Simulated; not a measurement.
# Ga2S3 (alpha (ferroelectric) quintuple layer): a band-gap study from PBE to G0W0 at the band limit

The study climbs from cheap functionals to G0W0 on Ga2S3 (alpha (ferroelectric) quintuple layer) and then asks what each convergence step is worth.

Method: density functionals, hybrids, G0W0, plane waves, PAW.

**1. Starting point**

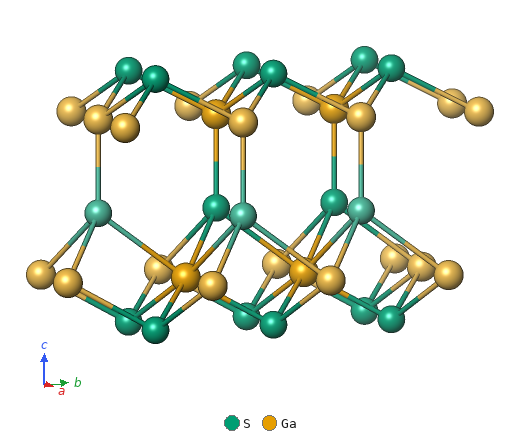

Start, viewed from the side, with the c axis up; sulfur teal, gallium orange. 1×2×1 cells are drawn. Some periodic images of atoms are drawn too.

The cell holds 5 atoms: 3 S and 2 Ga. Its edges and angles: a = 3.646 Å, b = 3.646 Å, c = 35.100 Å, α = 90.0°, β = 90.0°, γ = 120.0°. Vacuum lies along c.

The structure was relaxed with PBE. The runs that relaxed it are not among those shown. The Coulomb interaction is cut off across the vacuum.

**2. PBE bands**

Levels along a band path, at the cheap level, show where the edges lie and whether the meshes to come will hold them.

This step: DFT, PBE, plane waves, PAW; PAW set soft_1.

Contents of input.yaml:

```yaml
crystal:
  lattice:
    - [3.6458057, 0.0, 0.0]
    - [-1.82290285, 3.1573603534, 0.0]
    - [0.0, 0.0, 35.1]
  atoms:
    - { symbol: S, position: [0.0, 0.0, 0.5847783428] }
    - { symbol: Ga, position: [0.3333333333, 0.6666666667, 0.5548184617] }
    - { symbol: S, position: [0.3333333333, 0.6666666667, 0.4916661319] }
    - { symbol: Ga, position: [0.6666666667, 0.3333333333, 0.4476090537] }
    - { symbol: S, position: [0.0, 0.0, 0.4152216572] }
  periodic: [true, true, false]
kpoints:
  mp_grid: { grid: [6, 6, 1] }
  band_path:
    path:
      - [0, 0, 0]
      - [0.5, 0, 0]
      - [0.3333333333333, 0.3333333333333, 0]
      - [0, 0, 0]
    npoints: 10
hamiltonian:
  xc: pbe
  pseudopotentials: { kind: paw, paw: { folder: soft_1 } }
scf:
  occupations: { method: fermi_dirac, width: 0.02 }
  n_extra_bands: 5
output:
  eigenvalues: true
  write_density: true
  write_potential: true
  elf: true
  volumetric_format: npy
```

Started as:

```bash
$ dft run input.yaml --threads 4 --pin off --max-ram 17510MiB --backend cpu --events-out ev --progress --plain --runs-dir out
```

Numbers of over 12 decimals in the logs are rounded to 6 here.

What it wrote:

```text
scf.n_extra_bands = 5 over 22 filled bands (N_el = 44.0): the run solves 27 bands
Engine: dft, aarch64-unknown-linux-gnu
Pseudopotentials: kind: paw
Pseudopotential: S, paw, valence charge 6, recommended cutoff 420 eV (normal), soft_1/S.paw
Pseudopotential: Ga, paw, valence charge 13, recommended cutoff 420 eV (normal), soft_1/Ga.paw
Functional definition: PBE
  parameter kappa = 0.804
  parameter beta = 0.066725
  exchange = pbe_x(kappa = kappa, mu = beta*pi^2/3)
  correlation = pbe_c(beta = beta)
Crystal: 5 atoms, lattice volume = 404.040 Å³
Basis set: ecut = 420 eV, 7797 PW (Γ)
Bands: 27, of which v1, the nominal top of the filled ones, is band 22 counted from 1 (21 counted from 0)
Symmetry: 6 space group operations
Space group: P3m1 (ITA 156), of the structure as read, at distance tolerance 7.4e-5 Å
k-points: 7 of 36 (time reversal used)
Non-local potential: S, projectors of the file, l = 0: 2, l = 1: 2, l = 2: 1
Non-local potential: Ga, projectors of the file, l = 0: 2, l = 1: 2, l = 2: 3, l = 3: 1
PAW form: soft (Blöchl's): semilocal exchange-correlation on the pseudo side does not see the compensation charge
PAW one-centre angular grid: S, 110 points (default); XC on 64 Gauss nodes
PAW one-centre angular grid: Ga, 590 points (default); XC on 64 Gauss nodes
Initial density: superposition of atomic densities (neutral atoms: chi_scale 0, normalization atom)
Initial wavefunctions: pseudopotential atomic-orbital guess
Functional: x = pbe(κ = 0.804, μ = 0.219515), c = pbe(β = 0.066725)
SCF iter   1: F=—  HF=-10276.095305 eV  |F-HF|=—  |Δ(HF+E_count)|=         —  Δρ=2.53e-2  dr2=3.52e0  ethr=3.10e-3  ⟨swp⟩=14.9  Hψ=1512  notcnv=0
preconditioner: auto → Resta (q_TF=auto, 1.885 Å⁻¹)  ε∞=1.9  [insulator: Δε(μ)=2.481 eV  Ē_g=13.289 eV  σ=0.020 eV  W_gap=1.00  n_scr=20 (ndim 8)  ℏωp=12.3 eV  f_vac=0.721  D(μ)=0.00/eV (n_scr^D=0)  ε∞_Penn≈1.9  vacuum switching on, ρ_ref=1.3e-2 e/Å³]
SCF iter   2: F=—  HF=-10275.443927 eV  |F-HF|=—  |Δ(HF+E_count)|=   6.51e-1  Δρ=1.27e-2  dr2=2.40e0  ethr=3.10e-3  ⟨swp⟩=5.1  Hψ=532  notcnv=0  defer=7
SCF iter   3: F=—  HF=-10275.465162 eV  |F-HF|=—  |Δ(HF+E_count)|=   2.12e-2  Δρ=9.41e-3  dr2=2.14e0  ethr=3.10e-3  ⟨swp⟩=4.4  Hψ=350  notcnv=0  defer=6
SCF iter   4: F=—  HF=-10275.246593 eV  |F-HF|=—  |Δ(HF+E_count)|=   2.19e-1  Δρ=4.46e-3  dr2=7.69e-2  ethr=3.10e-3  ⟨swp⟩=3.4  Hψ=305  notcnv=0  defer=7
SCF iter   5: F=—  HF=-10275.242295 eV  |F-HF|=—  |Δ(HF+E_count)|=   4.30e-3  Δρ=1.08e-3  dr2=8.22e-3  ethr=1.75e-4  ⟨swp⟩=4.4  Hψ=447  notcnv=0  defer=7
SCF iter   6: F=—  HF=-10275.242104 eV  |F-HF|=—  |Δ(HF+E_count)|=   1.91e-4  Δρ=3.40e-4  dr2=1.44e-3  ethr=1.87e-5  ⟨swp⟩=4.9  Hψ=434  notcnv=0  defer=7
SCF iter   7: F=—  HF=-10275.241940 eV  |F-HF|=—  |Δ(HF+E_count)|=   1.64e-4  Δρ=1.45e-4  dr2=6.64e-5  ethr=3.28e-6  ⟨swp⟩=3.3  Hψ=350  notcnv=0  defer=7
SCF iter   8: F=—  HF=-10275.242007 eV  |F-HF|=—  |Δ(HF+E_count)|=   6.74e-5  Δρ=3.82e-5  dr2=1.94e-5  ethr=1.51e-7  ⟨swp⟩=3.4  Hψ=470  notcnv=0  defer=7
SCF iter   9: F=—  HF=-10275.242009 eV  |F-HF|=—  |Δ(HF+E_count)|=   1.96e-6  Δρ=1.63e-5  dr2=1.45e-6  ethr=4.40e-8  ⟨swp⟩=2.1  Hψ=354  notcnv=0  defer=7
SCF iter  10: F=—  HF=-10275.242010 eV  |F-HF|=—  |Δ(HF+E_count)|=   8.28e-7  Δρ=6.59e-6  dr2=2.16e-7  ethr=3.29e-9  ⟨swp⟩=3.0  Hψ=429  notcnv=0  defer=7
SCF iter  11: F=-10275.242010 eV  HF=-10275.242010 eV  |F-HF|=3.87e-9  |Δ(HF+E_count)|=   9.31e-8  Δρ=1.43e-6  dr2=1.60e-8  ethr=2.27e-10  ⟨swp⟩=16.9  Hψ=970  notcnv=0
SCF 1 converged in 11 iterations: F = -10275.242010 eV  dr2 = 1.60e-8
[...]
NSCF: frozen V_eff on 31 k-points
WARN: The output density's exchange-correlation potential varies sharply where the density is thin. Do not read a vacuum level from v_tot or v_xc, or from such a field of the output density. On a cell that repeats whose density bears no net charge and no dipole along the vacuum's axis use v_es (v_loc + v_h of the components); under efield.dipole_correction with no amplitude use v_es + v_field, which holds any externa [...]
SCF converged after 11 iterations
Free energy (F): -10275.242010 eV
Harris-Foulkes:  -10275.242010 eV  (|F-HF|=3.87e-9)
Internal energy: -10275.242010 eV  (E = F + TS)
E sigma→0 (E₀):  -10275.242010 eV
Fermi energy:    -5.279581 eV
--- Per-component energies (eV) ---
  E_band       = -684.335845
  E_kinetic    = 537.954787
  E_local      = -98898.530027  (includes V_loc(G=0)·N_el)
  E_nonlocal   = -78.545577
  E_hartree    = 49482.721977
  E_xc         = -390.831538
  E_vxc        = -356.891634  (∫ρ·V_xc dr)
  E_paw        = -5814.806681  (= ΣΔE_a)
  E_vpaw       = -853.771655  (= ΣTr[D̂ρ^β])
  E_aug_tail   = -0.000422  (compensation charges beyond the density's cutoff)
  E_ewald      = 44886.795469
  E_smearing   = -0.000000  (= −TS)
  E_closure    = -0.000000  (closes the sum)
  Σ components = -10275.242010   (vs F -10275.242010, Δ=0.00e0)
--- Band table (eV; the first three rows and the last of 7) ---
  k-point 0: bands = [... 18 lower, -6.4486, -6.4486, -6.3178, -6.3178, -4.4746, -3.2067, -1.6441 (-1.6441°), -1.1248, ... 1 higher]
  k-point 1: bands = [... 18 lower, -7.2608, -7.1446, -6.8269, -6.1204, -3.5697, -2.7254, -1.8003 (-1.8003°), -0.8297, ... 1 higher]
  k-point 2: bands = [... 18 lower, -7.9891, -7.8760, -6.9382, -6.2622, -3.9867, -3.4186, -2.3134, -0.6630, ... 1 higher]
  k-point 6: bands = [... 18 lower, -8.7531, -8.4566, -7.9700, -6.4649, -3.5364, -2.8322, -1.3622, -0.3731, ... 1 higher]
  ° read free of the cell's end (the report's vacuum.weakly_bound_levels)
```

Wall time 7 s (4 threads of Arm Neoverse V2, shared host); peak memory 0.63 GiB.

Reading the cycles: dr2 is the Hartree energy of the density residual (eV), the measure of convergence; HF is the Harris–Foulkes estimate of the energy, which meets the free energy F at convergence.

This step gave:

- filled bands: 22
- gap: 1.646 eV
- valence top at: k = (0.150, 0.000, 0.000)
- conduction bottom at: Γ
- least direct gap: 1.843 eV
- cell height: 35.1 Å
- thickness between outer atoms: 5.951 Å
- ionisation potential (top face): 5.426 eV
- electron affinity (top face): 3.780 eV

The gap is indirect, with the least direct gap 0.20 eV higher.

The electronic bands at the labelled points (eV, zero at the top of the highest nominally filled band):

```tsv
point	band 19	band 20	band 21	band 22	band 23	band 24	band 25	band 26
Γ	-0.33	-0.33	-0.20	-0.20	1.65	2.91	4.48	5.00
M	-2.20	-2.04	-0.78	-0.24	1.84	2.21	3.40	5.22
K	-2.63	-2.34	-1.85	-0.34	2.58	3.29	4.76	5.75
Γ	-0.33	-0.33	-0.20	-0.20	1.65	2.91	4.48	5.00
```

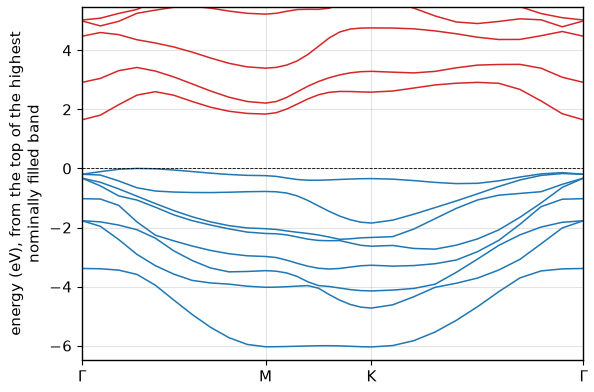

Electronic bands along the path; lines of filled and empty bands in two colours.

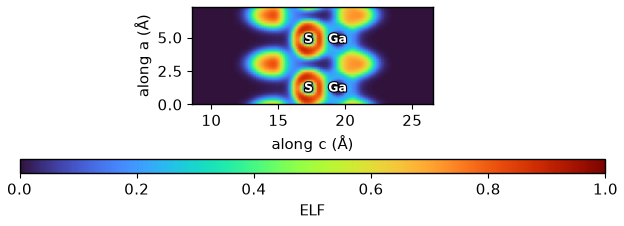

ELF in the ca plane at fractional y = 0.667, with atoms of Ga and S within 0.2 Å of it. It is the smooth field of the valence electrons, not physical close to the nuclei. The far vacuum is left out of the map.

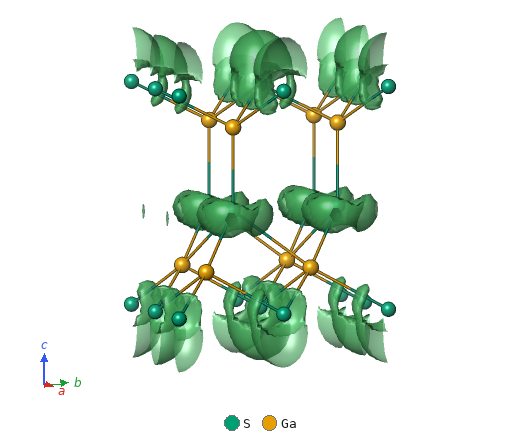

Surface of ELF = 0.85. 2×2×1 cells are drawn. Bonds to atoms that aren't drawn are left out.

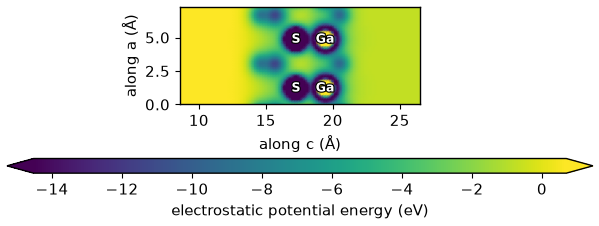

Electrostatic potential energy in the ca plane at fractional y = 0.667, with atoms of Ga and S within 0.2 Å of it. With pseudopotentials it is smooth inside the atoms' cores, unlike the true potential. The far vacuum is left out of the map.

**3. PBE+SOC**

Spin-orbit coupling can split or shift the edges; a non-collinear run measures by how much.

This step: DFT, PBE with spin-orbit coupling, plane waves, PAW; PAW set soft_1.

input.yaml, as its differences from that of step 2:

```diff
@@ -13,3 +13,3 @@
 kpoints:
-  mp_grid: { grid: [6, 6, 1] }
+  mp_grid: { grid: [9, 9, 1] }
   band_path:
@@ -23,11 +23,10 @@
   xc: pbe
-  pseudopotentials: { kind: paw, paw: { folder: soft_1 } }
+  pseudopotentials: { kind: paw_fr, paw: { folder: soft_1 } }
 scf:
-  occupations: { method: fermi_dirac, width: 0.02 }
-  n_extra_bands: 5
+  occupations: { method: fixed }
+  n_extra_bands: 10
+magnetization:
+  noncollinear: true
+  spin_orbit: true
 output:
   eigenvalues: true
-  write_density: true
-  write_potential: true
-  elf: true
-  volumetric_format: npy
```

What it wrote:

```text
[...]
non-collinear run that drives no moment, with spin-orbit: no starting moment large enough to seed its density (crystal.atoms[].spin), no starting occupations that ask for one, no magnetisation constraint and no magnetic field, so the semilocal B_xc is pinned to zero
Crystal: 5 atoms, lattice volume = 404.040 Å³
Basis set: ecut = 420 eV, 7797 PW (Γ)
[...]
k-point 1: bands = [... 40 lower, -6.6058, -6.5924, -6.1411, -6.1409, -3.8858, -3.8800, -2.7759, -2.7558, ... 6 higher]
  k-point 2: bands = [... 40 lower, -6.9189, -6.8951, -6.1502, -6.1501, -3.5587, -3.5520, -2.9125, -2.9047, ... 6 higher]
  k-point 11: bands = [... 40 lower, -7.9829, -7.9624, -6.4748, -6.4607, -3.5420, -3.5355, -2.8441, -2.8248, ... 6 higher]
  ° read free of the cell's end (the report's vacuum.weakly_bound_levels)
[key lines of the parts left out:]
SCF converged after 11 iterations
Magnetization: |M| = 0.0000 μB,  M = (+0.0000, +0.0000, +0.0000) μB
Free energy (F): -10275.426077 eV
Fermi energy:    -6.140944 eV
```

It took 62 s on 4 threads; peak memory 1.9 GiB; 4 min of CPU time.

This step gave:

```
gap                             : 1.646 eV
valence top at                  : k = (0.150, 0.000, 0.000)
conduction bottom at            : Γ
least direct gap                : 1.815 eV
ionisation potential (top face) : 5.428 eV
electron affinity (top face)    : 3.782 eV
```

The gap is that of PBE.

**4. r2SCAN**

The meta-GGA depends on the orbitals through the kinetic-energy density, which usually opens the gap somewhat.

This step: DFT, r2SCAN, plane waves, PAW; PAW set soft_1.

input.yaml, the sections that differ from step 3:

```yaml
kpoints:
  mp_grid: { grid: [9, 9, 1] }
  band_path:
    path:
      - [0.0, 0.0, 0.0]
      - [0.5, 0.0, 0.0]
      - [0.3333333333, 0.3333333333, 0.0]
      - [0.15, 0.0, 0.0]
    npoints: 1
hamiltonian:
  xc: r2scan
  pseudopotentials: { kind: paw, paw: { folder: soft_1 } }
scf:
  occupations: { method: fixed }
  n_extra_bands: 5
# crystal, output: as in step 3
# magnetization: removed
```

What it wrote:

```text
[...]
Crystal: 5 atoms, lattice volume = 404.040 Å³
Basis set: ecut = 500 eV, 10363 PW (Γ), exchange–correlation on 108×108×1024 points (64 copies of the dense FFT grid, shifted against one another)
Bands: 27, of which v1, the nominal top of the filled ones, is band 22 counted from 1 (21 counted from 0)
Symmetry: 6 space group operations
[...]
k-points: 12 of 81 (time reversal used)
[...]
k-point 1: bands = [... 18 lower, -7.3767, -7.1816, -6.9080, -6.4448, -3.7410, -2.5531 (-2.5531°), -1.5187 (-1.5187°), -0.8011, ... 1 higher]
  k-point 2: bands = [... 18 lower, -7.8930, -7.7498, -7.1999, -6.4546, -3.4609, -2.7756, -1.8116 (-1.8116°), -0.4142, ... 1 higher]
  k-point 11: bands = [... 18 lower, -9.1295, -8.8515, -8.3053, -6.7524, -3.5154, -2.7342, -1.2424, -0.2024, ... 1 higher]
  ° read free of the cell's end (the report's vacuum.weakly_bound_levels)
[key lines of the parts left out:]
SCF converged after 10 iterations
Free energy (F): -10301.606592 eV
Fermi energy:    -6.444813 eV
```

Run time: 12 s. Hardware: 4 threads; peak memory 1.2 GiB.

This step gave:

```
gap                             : 2.108 eV
valence top at                  : k = (0.150, 0.000, 0.000)
conduction bottom at            : Γ
least direct gap                : 2.323 eV
ionisation potential (top face) : 5.652 eV
electron affinity (top face)    : 3.545 eV
```

The gap stands +0.46 eV against PBE.

**5. HSE06**

The screened hybrid is the usual rung above semilocal functionals: a quarter of exact exchange, cut off beyond a few ångström.

This step: DFT, HSE06, plane waves, PAW; PAW set soft_1.

input.yaml, as its differences from that of step 4:

```diff
@@ -13,3 +13,3 @@
 kpoints:
-  mp_grid: { grid: [9, 9, 1] }
+  mp_grid: { grid: [6, 6, 1] }
   band_path:
@@ -22,3 +22,3 @@
 hamiltonian:
-  xc: r2scan
+  xc: hse06
   pseudopotentials: { kind: paw, paw: { folder: soft_1 } }
@@ -27,2 +27,3 @@
   n_extra_bands: 5
+  convergence: { dr2_threshold: 1.0e-10 }
 output:
```

What it wrote:

```text
[...]
davidson cushion auto → on  (no smearing: the cushion is to keep the highest requested band from converging to the state above it; pin scf.eigensolver.cushion to override)
Crystal: 5 atoms, lattice volume = 404.040 Å³
Basis set: ecut = 420 eV, 7797 PW (Γ)
Bands: 27, of which v1, the nominal top of the filled ones, is band 22 counted from 1 (21 counted from 0)
Symmetry: 6 space group operations
[...]
k-points: 7 of 36 (time reversal used)
[...]
k-point 0: bands = [... 18 lower, -7.0930, -7.0930, -6.9837, -6.9837, -4.1607, -2.7507, -1.3284, -1.0407, ... 1 higher]
  k-point 1: bands = [... 18 lower, -7.9687, -7.8582, -7.5270, -6.7603, -3.2019, -2.2862, -1.4620, -0.6475, ... 1 higher]
  k-point 2: bands = [... 18 lower, -8.8118, -8.6538, -7.6321, -6.9219, -3.6935, -3.0587, -2.0086, -0.2874, ... 1 higher]
  k-point 6: bands = [... 18 lower, -9.6389, -9.3729, -8.7004, -7.1480, -3.2565, -2.3958, -0.9253, 0.0272, ... 1 higher]
  the weakly bound empty levels are not read free of the cell's end (exact_exchange)
[key lines of the parts left out:]
Free energy (F): -10277.978494 eV
Fermi energy:    -6.760296 eV
```

It took 1.8 min on 4 threads; peak memory 5.6 GiB; 6.7 min of CPU time.

This step gave:

* gap: 2.599 eV
* valence top at: k = (0.150, 0.000, 0.000)
* conduction bottom at: Γ
* least direct gap: 2.823 eV
* ionisation potential (top face): 5.957 eV
* electron affinity (top face): 3.358 eV

The gap stands +0.95 eV against PBE.

**6. PBE0**

PBE0 differs from HSE06 by long-range exchange, so the pair shows what that tail is worth.

This step: DFT, PBE0, plane waves, PAW; PAW set soft_1.

input.yaml, as its differences from that of step 5:

```diff
@@ -22,3 +22,3 @@
 hamiltonian:
-  xc: hse06
+  xc: pbe0
   pseudopotentials: { kind: paw, paw: { folder: soft_1 } }
@@ -27,4 +27,7 @@
   n_extra_bands: 5
-  convergence: { dr2_threshold: 1.0e-10 }
 output:
   eigenvalues: true
+  write_density: true
+  write_potential: true
+  elf: true
+  volumetric_format: npy
```

What it wrote:

```text
[...]
Crystal: 5 atoms, lattice volume = 404.040 Å³
Basis set: ecut = 420 eV, 7797 PW (Γ)
Bands: 27, of which v1, the nominal top of the filled ones, is band 22 counted from 1 (21 counted from 0)
Symmetry: 6 space group operations
[...]
k-points: 7 of 36 (time reversal used)
[...]
k-point 0: bands = [... 18 lower, -7.4620, -7.4620, -7.3434, -7.3434, -3.8433, -2.4215, -1.0316, -0.8106, ... 1 higher]
  k-point 1: bands = [... 18 lower, -8.3462, -8.2322, -7.9060, -7.1224, -2.8645, -1.9389, -1.1177, -0.4409, ... 1 higher]
  k-point 2: bands = [... 18 lower, -9.1986, -9.0345, -8.0137, -7.2894, -3.3589, -2.7112, -1.6565, 0.0565, ... 1 higher]
  k-point 6: bands = [... 18 lower, -10.0412, -9.7726, -9.0828, -7.5268, -2.9108, -2.0382, -0.5531, 0.3921, ... 1 higher]
  the weakly bound empty levels are not read free of the cell's end (exact_exchange)
[key lines of the parts left out:]
Free energy (F): -10278.626018 eV
Fermi energy:    -7.122390 eV
```

The job ended after 1.7 min (4 threads; peak memory 5.6 GiB; 6.6 min of CPU time).

This step gave:

| Quantity | Value |
| --- | --- |
| gap | 3.278 eV |
| valence top at | k = (0.150, 0.000, 0.000) |
| conduction bottom at | Γ |
| least direct gap | 3.500 eV |
| ionisation potential (top face) | 6.311 eV |
| electron affinity (top face) | 3.033 eV |

The gap stands +1.63 eV against PBE.

**7. G0W0, 6×6×1 mesh, 79 empty bands, screening to 19.5 eV, PAW set soft_1 files**

Now the one-shot GW correction: screening in the RPA, then the self-energy of the levels asked for. This step takes PAW set soft_1 files.

This step: G0W0 on PBE, plane waves, PAW; PAW set soft_1.

Contents of input.yaml:

```yaml
crystal:
  lattice:
    - [3.6458057, 0.0, 0.0]
    - [-1.82290285, 3.1573603534, 0.0]
    - [0.0, 0.0, 35.1]
  atoms:
    - { symbol: S, position: [0.0, 0.0, 0.5847783428] }
    - { symbol: Ga, position: [0.3333333333, 0.6666666667, 0.5548184617] }
    - { symbol: S, position: [0.3333333333, 0.6666666667, 0.4916661319] }
    - { symbol: Ga, position: [0.6666666667, 0.3333333333, 0.4476090537] }
    - { symbol: S, position: [0.0, 0.0, 0.4152216572] }
  periodic: [true, true, false]
kpoints:
  mp_grid: { grid: [6, 6, 1] }
hamiltonian:
  xc: pbe
  pseudopotentials: { kind: paw, paw: { folder: soft_1 } }
scf:
  occupations: { method: fixed }
gw:
  n_empty_bands: 79
  ecut_chi: 19.5
  qp_bands: [v2, c2]
  qp_kpoints: band_edges
  screening: { model: contour_deformation }
```

What it wrote:

```text
[...]
Crystal: 5 atoms, lattice volume = 404.040 Å³
Basis set: ecut = 420 eV, 7797 PW (Γ)
Bands: 27, of which v1, the nominal top of the filled ones, is band 22 counted from 1 (21 counted from 0)
Symmetry: 6 space group operations
[...]
k-points: 7 of 36 (time reversal used)
[...]
1    24     -2.7255    -9.9722    -3.1293   -14.5237  0.7801    -1.2387    -1.3034  root
[...]
6    21     -7.9701   -18.1620     2.7329   -15.1752  0.7369    -8.2262    -8.2241  root
     6    22     -6.4650   -17.9201     2.7543   -14.9534  0.7466    -6.6785    -6.6773  root
     6    23     -3.5366    -8.9272    -2.8891   -13.0043  0.7858    -2.3150    -2.3486  root
     6    24     -2.8323   -10.2003    -3.2363   -14.9613  0.7766    -1.2221    -1.3076  root
[key lines of the parts left out:]
SCF converged after 11 iterations
Free energy (F): -10275.242010 eV
Fermi energy:    -6.120511 eV
```

Elapsed: 27 s, on 4 threads; peak memory 1 GiB; 100 s of CPU time.

This step gave:

```yaml
bands_summed: 101
plane_waves_in_the_screening_matrix: 103
g0w0_gap_on_the_mesh: 3.043 eV
k_of_the_valence_top: 0, 0.1667, 0
k_of_the_conduction_bottom: 0, 0, 0
starting_gap_on_the_mesh: 1.646 eV
least_direct_g0w0_gap_on_the_computed_points: 3.275 eV
```

The gap on the mesh goes from 1.65 eV to 3.04 eV, a correction of +1.40 eV. Between the two edge states, bare exchange in place of the xc potential would open the gap by 6.71 eV, and correlation takes back 5.32 eV.

(Part 1 of 2 ends here.)

[Paths, hosts, dates, memory and timing lines, banners, echoed tables and standing remarks are left out of the program output.]

[Logs are printed without paths, hosts, clocks, repeated set-up lines and the standing remarks that a program may print on its own settings, such as how far it seeks lower states.]

[Runs of the session that timed out or met a known fault of the program may be left out.]

[Cells called generated may have been cut or substituted from an entry of the Crystallography Open Database or the Materials Project.]

[Hosts, paths, dates, database ids (printed as entryN), source tags and the programs' standing remarks are cut or masked in the printed files.]
